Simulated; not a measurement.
**Be: a trial structure relaxed**

Where does this trial cell of Be go when cell and atoms are let free?

Program: an electronic-structure code. Level of theory: DFT PBE, scalar-relativistic, plane waves, PAW. These are calculated values, not measurements.

**1. Starting point**

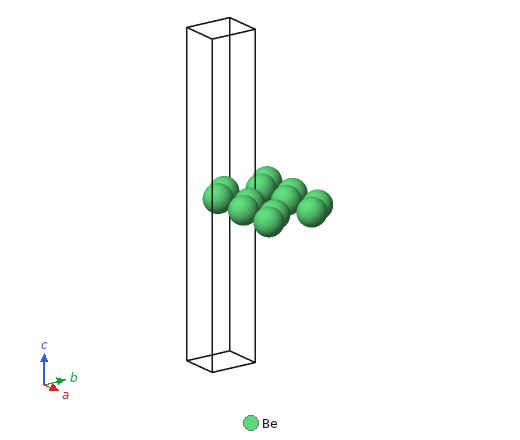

Start, viewed slightly off an axis; beryllium green. 3×2×1 cells are drawn.

Structure file:

```xyz
2
Lattice="2.8539 0.0000 0.0000 -1.4270 2.4716 0.0000 0.0000 0.0000 14.0000" Properties=species:S:1:pos:R:3 pbc="T T F"
Be    0.0000    1.6477    7.0000
Be    1.4270    0.8239    7.0000
```

Recipe of the guess: random sheet by layer group and Wyckoff sites. Its size is a rough estimate.

It is a sheet, periodic along a and b, with vacuum along c; volumes and pressures of the box carry no meaning, and space groups named for it are those of the box.

**2. Probe: one point on a coarse mesh**

Input file input.yaml:

```yaml
crystal:
  lattice:
    - [2.853945, 0.0, 0.0]
    - [-1.426973, 2.471589, 0.0]
    - [0.0, 0.0, 14.0]
  atoms:
    - { symbol: Be, position: [0.33333333, 0.66666667, 0.5] }
    - { symbol: Be, position: [0.66666667, 0.33333333, 0.5] }
  periodic: [true, true, false]
basis:
  ecutwfc: 420
kpoints:
  mp_grid: { grid: [6, 6, 1] }
hamiltonian:
  xc: pbe
scf:
  occupations: { method: gaussian, width: 0.1 }
  lower_state_search: "off"
output:
  forces: true
  stress: true
  eigenvalues: true
```

Command:

```sh
dft run input.yaml --threads 1 --pin off --max-ram 2560MiB --backend cpu --events-out ev --progress --plain --runs-dir out
```

Log, shortened:

```text
Warning: crystal.periodic: the lattice vector that does not repeat stood 0.000° off the slab's normal, 14.000 Å along it as the deck builds it. The run solves the slab on a vector along the normal, 23.800 Å long, with every atom where it was (on the deck's vector they left 14.00 Å outside [...]
Warning: RAYON_NUM_THREADS=1 ignored (pool sized by the plan → 1); use --threads N
[...]
Pseudopotentials: kind: paw
Pseudopotential: Be, paw, valence charge 2, recommended cutoff 420 eV (normal), Be.paw
Functional definition: PBE
[...]
Crystal: 2 atoms, lattice volume = 167.880 Å³
Basis set: ecut = 420 eV, 3295 PW (Γ), exchange–correlation on 40×40×320 points (8 copies of the dense FFT grid, shifted against one another)
Bands: 6, of which v1, the nominal top of the filled ones, is band 2 counted from 1 (1 counted from 0)
Symmetry: 24 space group operations
[...]
SCF iter   6: F=-178.890864 eV  HF=-178.890864 eV  |F-HF|=3.03e-7  |Δ(HF+E_count)|=   1.20e-6  Δρ=4.41e-6  dr2=8.47e-9  ethr=2.50e-9  ⟨swp⟩=13.9  Hψ=377  notcnv=0
[...]
SCF converged after 6 iterations
Free energy (F): -178.890864 eV
[...]
E sigma→0 (E₀):  -178.886576 eV
Entropy (-TS):   -0.008575 eV (-4.288 meV/atom)
Fermi energy:    -5.326200 eV
[...]
--- Forces (eV/Å), atoms counted from 1 ---
  atom   1  Be    -0.00000000     0.00000000    -0.00000000
  atom   2  Be     0.00000000    -0.00000000     0.00000000
[...]
--- 2D stress c σ (N/m, compression-positive) ---
       24.564807       0.000000       0.000000
        0.000000      24.564807       0.000000
        0.000000       0.000000       0.000000
  P = ½ c Tr σ = 24.5648 N/m
--- Band table (eV; the first three rows and the last of 7) ---
  k-point 0: bands = ["-12.4101", "-7.5981", "-0.8913 (-0.8920°)", "-0.4166", "-0.4166", "-0.2249"]
[...]
  ° read free of the cell's end (the report's vacuum.weakly_bound_levels)
```

Wall time 2.1 s (1 thread of Intel Xeon at 2.70GHz, shared host); peak memory 0.34 GiB.

The probe gives largest force 0.00 eV/Å, gap on this mesh none (metal). A guess like this is first relaxed loosely on the coarse mesh.

(Part 1 of 3 ends here.)
